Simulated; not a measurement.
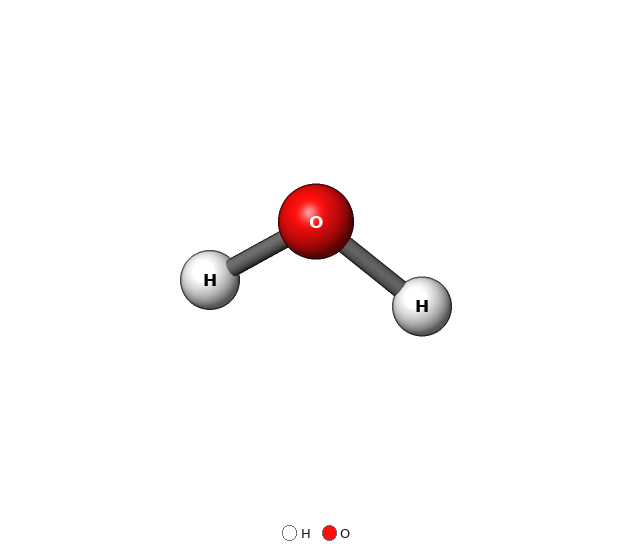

Sticks follow a distance rule. Harmonic vibrations computed with RKS PBE0-D4/def2-TZVP at a stationary point of the same level.

Question: How many imaginary frequencies does it have?

Answer: A minimum: no imaginary frequency, and the lowest mode lies at 1623 cm⁻¹.

Question: List the wavenumbers.

Answer: 3 modes: 1623, 3852, 3959 cm⁻¹.

Cost: the PBE0-D4/def2-TZVP vibrational analysis behind this (3 atoms in its input) took 0.55 s of wall time on 4 threads of Arm Neoverse V2. The host was shared, so the time is rough. The program was a development build.
